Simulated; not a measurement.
# Run report: Ta2Ge, single-point calculation

Ta2Ge (6 atoms in the cell), computed with DFT PBE, scalar-relativistic, plane waves, PAW, no spin polarisation.

The structure was made by swapping elements on the sites of another compound; it need not be a known phase. It belongs to a series of runs on one base structure; here: ThSi2 type (I4_1/amd, No. 141). Figures and captions count atoms from 1; the log counts them from 0 in places.

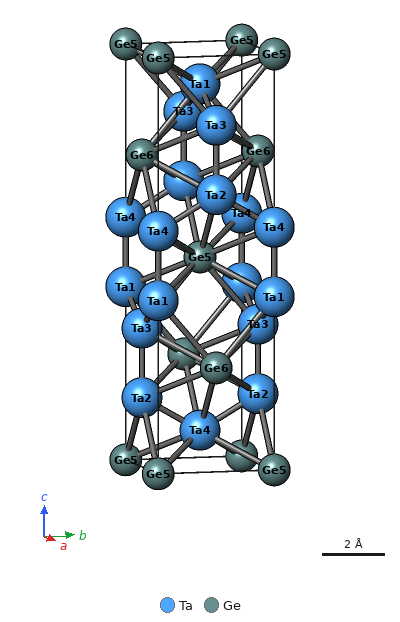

*The structure as given in the input (ball-and-stick view of the cell 2 times as large as that of the calculation, set on its symmetry axes, seen slightly off an axis; atoms are numbered from 1 in the order of the input).*

Near neighbours in the crystal (not all of them lie inside the picture): Ta has 6 Ge at 2.98 to 2.99 Å and 3 Ta at 2.25 to 2.27 Å; Ge has 12 Ta at 2.98 to 2.99 Å.

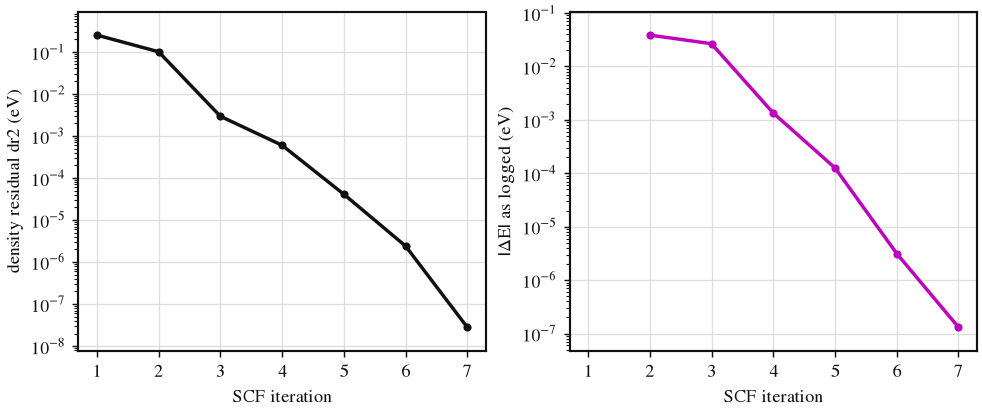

*Convergence of the self-consistent field: density residual dr2 and size of the energy change against the SCF iteration.*

The residual falls at every step.

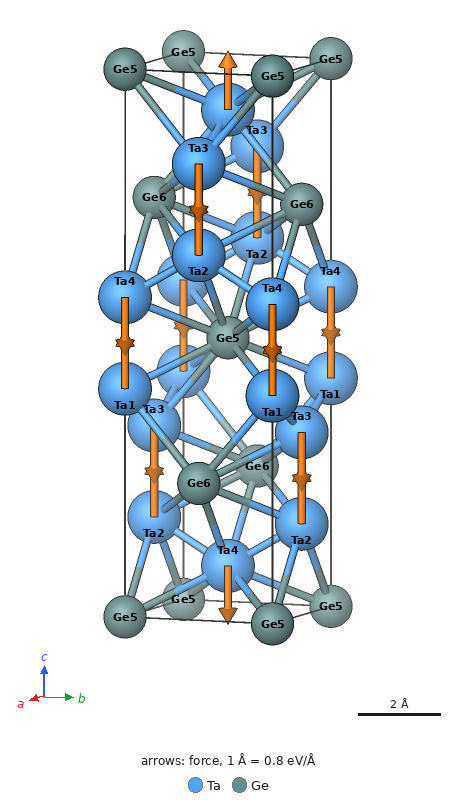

*Forces on the atoms as orange arrows (ball-and-stick view of the cell 2 times as large as that of the calculation, set on its symmetry axes, seen slightly off an axis; atoms are numbered from 1 in the order of the input).*

The largest act on all 4 Ta atoms (1.18 eV/Å). The geometry is not a stationary point of this energy.

The input and output of the run follow.

Input file:
```yaml
crystal:
  lattice:
    - [-1.9518720075, 1.9518720075, 6.7866107174]
    - [1.9518720075, -1.9518720075, 6.7866107174]
    - [1.9518720075, 1.9518720075, -6.7866107174]
  atoms:
    - { symbol: Ta, position: [0.4165, 0.4165, 0.0] }
    - { symbol: Ta, position: [0.1665, 0.6665, 0.5] }
    - { symbol: Ta, position: [0.3335, 0.8335, 0.5] }
    - { symbol: Ta, position: [0.5835, 0.5835, 0.0] }
    - { symbol: Ge, position: [0.0, 0.0, 0.0] }
    - { symbol: Ge, position: [0.75, 0.25, 0.5] }
basis:
  ecutwfc: 420
kpoints:
  mp_grid: { grid: [6, 6, 6] }
hamiltonian:
  xc: pbe
scf:
  occupations: { method: gaussian, width: 0.1 }
  lower_state_search: "off"
output:
  forces: true
  stress: true
  eigenvalues: true
```

Run as:
```bash
dft run input.yaml --threads 1 --pin off --max-ram 2560MiB --backend cpu --events-out ev --progress --plain --runs-dir out
```

Output:
```
basis.fft_grid_basis auto: the FFT boxes are laid along the combinations [[1, 0, 1], [0, 1, 1], [0, 0, 1]] of the cell's own vectors, 3.904, 3.904 and 7.327 Å long. The dense box has 27×27×50 points. Along the cell's own vectors, as sized, it would have 50×50×50, 3.43 times as many. Of the 16 symmetry operations that the crystal satisfies within crystal.symmetry.tolerance (time reversal apart; of a slab, those that keep its plane) the dense box along the cell's own vectors carries 16, and the one as laid loses 12 of those. basis.fft_grid_basis: typed keeps the cell's own vectors: state it where this run's energies or levels are differenced outside the engine with another run's, or held beside a run that keeps those vectors.
Engine: dft, x86_64-unknown-linux-gnu
Pseudopotentials: kind: paw
Pseudopotential: Ta, paw, valence charge 13, recommended cutoff 420 eV (normal), Ta.paw
Pseudopotential: Ge, paw, valence charge 14, recommended cutoff 420 eV (normal), Ge.paw
Functional definition: PBE
  parameter kappa = 0.804
  parameter beta = 0.06672455060314922
  exchange = pbe_x(kappa = kappa, mu = beta*pi^2/3)
  correlation = pbe_c(beta = beta)
Crystal: 6 atoms, lattice volume = 103.423 Å³
Basis set: ecut = 420 eV, 2027 PW (Γ), FFT grids on a1+a3, a2+a3, a3, exchange–correlation on 54×54×100 points (8 copies of the dense FFT grid, shifted against one another)
Bands: 48, of which v1, the nominal top of the filled ones, is band 40 counted from 1 (39 counted from 0)
Symmetry: 16 space group operations
Space group: I41/amd (ITA 141), of the structure as read, at distance tolerance 4.7e-5 Å
k-points: 30 of 216
Non-local potential: Ta, projectors of the file, l = 0: 3, l = 1: 2, l = 2: 2, l = 3: 1
Non-local potential: Ge, projectors of the file, l = 0: 2, l = 1: 2, l = 2: 3, l = 3: 1
PAW form: soft (Blöchl's): semilocal exchange-correlation on the pseudo side does not see the compensation charge
PAW one-centre angular grid: Ta, 590 points (default); XC on 64 Gauss nodes
PAW one-centre angular grid: Ge, 590 points (default); XC on 64 Gauss nodes
Initial density: superposition of atomic densities (neutral atoms: chi_scale 0, normalization atom), corrected by the library's trained network
Initial wavefunctions: pseudopotential atomic-orbital guess
Functional: x = pbe(κ = 0.804, μ = 0.2195149727645171), c = pbe(β = 0.06672455060314922)
SCF iter   1: F=—  HF=-48306.500058 eV  |F-HF|=—  |Δ(HF+E_count)|=         —  Δρ=1.23e-2  dr2=2.49e-1  ethr=1.77e-3  ⟨swp⟩=6.0  Hψ=5721  notcnv=0
preconditioner: auto → Kerker (q_TF=auto, 2.614 Å⁻¹)  [metal: Δε(μ)=0.024 eV  Ē_g=14.327 eV  σ=0.100 eV  W_gap=0.14  n_scr=32 (ndim 8)  ℏωp=25.3 eV  f_vac=0.000  D(μ)=4.26/eV (n_scr^D=32)]
SCF iter   2: F=—  HF=-48306.461475 eV  |F-HF|=—  |Δ(HF+E_count)|=   3.86e-2  Δρ=7.51e-3  dr2=1.00e-1  ethr=3.11e-4  ⟨swp⟩=1.0  Hψ=1680  notcnv=0
SCF iter   3: F=—  HF=-48306.434847 eV  |F-HF|=—  |Δ(HF+E_count)|=   2.66e-2  Δρ=1.56e-3  dr2=2.93e-3  ethr=1.25e-4  ⟨swp⟩=2.0  Hψ=1808  notcnv=0
SCF iter   4: F=—  HF=-48306.433508 eV  |F-HF|=—  |Δ(HF+E_count)|=   1.34e-3  Δρ=7.25e-4  dr2=5.98e-4  ethr=3.66e-6  ⟨swp⟩=2.0  Hψ=2095  notcnv=0
SCF iter   5: F=—  HF=-48306.433382 eV  |F-HF|=—  |Δ(HF+E_count)|=   1.26e-4  Δρ=1.61e-4  dr2=4.10e-5  ethr=7.48e-7  ⟨swp⟩=2.1  Hψ=2050  notcnv=0
SCF iter   6: F=—  HF=-48306.433385 eV  |F-HF|=—  |Δ(HF+E_count)|=   3.14e-6  Δρ=4.01e-5  dr2=2.41e-6  ethr=5.12e-8  ⟨swp⟩=2.0  Hψ=1772  notcnv=0  defer=12
SCF iter   7: F=-48306.433385 eV  HF=-48306.433385 eV  |F-HF|=8.00e-9  |Δ(HF+E_count)|=   1.31e-7  Δρ=5.94e-6  dr2=2.82e-8  ethr=1.25e-10  ⟨swp⟩=8.2  Hψ=6518  notcnv=0
SCF 1 converged in 7 iterations: F = -48306.433385 eV  dr2 = 2.82e-8
  greatest PAW one-centre occupation: 1.000 electrons in one spin orbital (limit 2), on the Ta atom at site 3 (counted from 0), in its partial waves of l = 0
SCF converged after 7 iterations
Free energy (F): -48306.433385 eV
Harris-Foulkes:  -48306.433385 eV  (|F-HF|=8.00e-9)
Internal energy: -48306.409358 eV  (E = F + TS)
E sigma→0 (E₀):  -48306.421371 eV
Entropy (-TS):   -0.024028 eV (-4.005 meV/atom)
Fermi energy:    17.391378 eV
--- Per-component energies (eV) ---
  E_band       = -550.375012
  E_kinetic    = 1729.741538
  E_local      = -6733.942259  (includes V_loc(G=0)·N_el)
  E_nonlocal   = 918.466446
  E_hartree    = 2791.575918
  E_xc         = -1034.151655
  E_vxc        = -957.870411  (∫ρ·V_xc dr)
  E_paw        = -37637.013405  (= ΣΔE_a)
  E_vpaw       = -1089.925243  (= ΣTr[D̂ρ^β])
  E_aug_tail   = 0.001159  (compensation charges beyond the density's cutoff)
  E_ewald      = -8341.087099
  E_smearing   = -0.024028  (= −TS)
  E_closure    = -0.000000  (closes the sum)
  Σ components = -48306.433385   (vs F -48306.433385, Δ=0.00e0)
--- Forces (eV/Å), atoms counted from 1 ---
  atom   1  Ta    -0.00000000     0.00000000     1.17717283
  atom   2  Ta    -0.00000000     0.00000000     1.17717283
  atom   3  Ta     0.00000000     0.00000000    -1.17717283
  atom   4  Ta    -0.00000000     0.00000000    -1.17717283
  atom   5  Ge     0.00000000    -0.00000000     0.00000000
  atom   6  Ge    -0.00000000    -0.00000000     0.00000000
  max |Σ_I F_I| component: 2.22e-16 eV/Å
--- Stress (GPa, compression-positive) ---
       29.617628      -0.000000       0.000000
       -0.000000      29.617628       0.000000
       -0.000000       0.000000      63.290550
  P = ⅓ Tr σ = 40.8419 GPa (408.419 kbar)
--- Band table (eV; the first three rows and the last of 30) ---
  k-point 0: bands = ["-50.2679", "-49.9548", "-49.5772", "-49.2265", "-18.5320", "-18.5320", "-18.2669", "-17.5118", "-16.8645", "-16.8645", "-16.0808", "-16.0808", "-15.7755", "-15.0420", "-14.7749", "-14.7749", "-7.0371", "-7.0364", "-7.0364", "-7.0346", "-7.0315", "-7.0315", "-7.0278", "-7.0260", "-7.0203", "-7.0202", "6.3734", "8.3799", "11.5745", "14.5693", "14.5693", "14.8471", "14.9317", "14.9416", "15.0017", "15.1005", "16.0974", "16.1600", "16.1600", "17.6167", "17.6167", "17.9978", "18.2680", "18.2680", "18.6934", "19.7420", "20.3035", "20.8850"]
  k-point 1: bands = ["-50.2237", "-49.9084", "-49.6258", "-49.2779", "-18.6317", "-18.4075", "-18.3283", "-17.2045", "-16.8333", "-16.8270", "-16.1400", "-16.1370", "-16.1204", "-14.9491", "-14.9034", "-14.6057", "-7.0374", "-7.0370", "-7.0370", "-7.0345", "-7.0326", "-7.0315", "-7.0263", "-7.0256", "-7.0172", "-7.0169", "6.9850", "8.4368", "12.1894", "13.2730", "13.5167", "14.1128", "14.8036", "15.0447", "15.1130", "15.4876", "15.8036", "16.3320", "16.3494", "16.5550", "17.1443", "17.5529", "17.7009", "19.3757", "19.4455", "19.7007", "21.0201", "21.2253"]
  k-point 2: bands = ["-50.1016", "-49.7801", "-49.7567", "-49.4163", "-18.7051", "-18.4796", "-18.0484", "-16.8922", "-16.7127", "-16.6084", "-16.6048", "-16.2967", "-16.2544", "-15.2733", "-14.7273", "-14.4561", "-7.0374", "-7.0363", "-7.0362", "-7.0361", "-7.0317", "-7.0307", "-7.0273", "-7.0260", "-7.0112", "-7.0107", "8.2299", "8.5303", "12.4727", "12.4989", "12.7649", "13.2392", "13.5491", "13.9697", "14.5839", "15.7958", "15.8359", "16.8002", "17.0314", "17.1073", "17.7147", "18.5056", "18.6081", "19.0587", "19.4571", "20.4318", "20.9542", "21.3733"]
  k-point 29: bands = ["-50.1479", "-50.1479", "-49.3653", "-49.3653", "-18.5356", "-18.5356", "-17.9427", "-17.9427", "-16.8333", "-16.8333", "-16.1208", "-16.1208", "-15.3560", "-15.3560", "-14.7623", "-14.7623", "-7.0363", "-7.0363", "-7.0349", "-7.0349", "-7.0330", "-7.0330", "-7.0269", "-7.0269", "-7.0202", "-7.0202", "7.2248", "7.2248", "13.0453", "13.0453", "14.3017", "14.3017", "14.8897", "14.8897", "15.5173", "15.5173", "15.5281", "15.5281", "17.2417", "17.2417", "17.8520", "17.8520", "18.5544", "18.5544", "19.6869", "19.6869", "21.0775", "21.0775"]
```

Key numbers:

| quantity | value |
| --- | --- |
| outcome | converged |
| space group (tolerance 0.01 Å) | I4₁/amd (141) |
| electrons treated | 80 |
| free energy | −48306.4334 eV |
| Fermi energy | 17.391 eV |
| gap on the k-point mesh | none (metallic) |
| pressure | 40.84 GPa |
| largest force (length of the vector) | 1.177 eV/Å |
| hardware | 1 thread of Intel Xeon @ 2.50GHz (Skylake/Cascade Lake), 192 GiB of memory available, shared host |
| wall time | 15 s |
| peak memory | 0.47 GiB |

Remarks:

Spin–orbit coupling is left out, which matters for Ta.
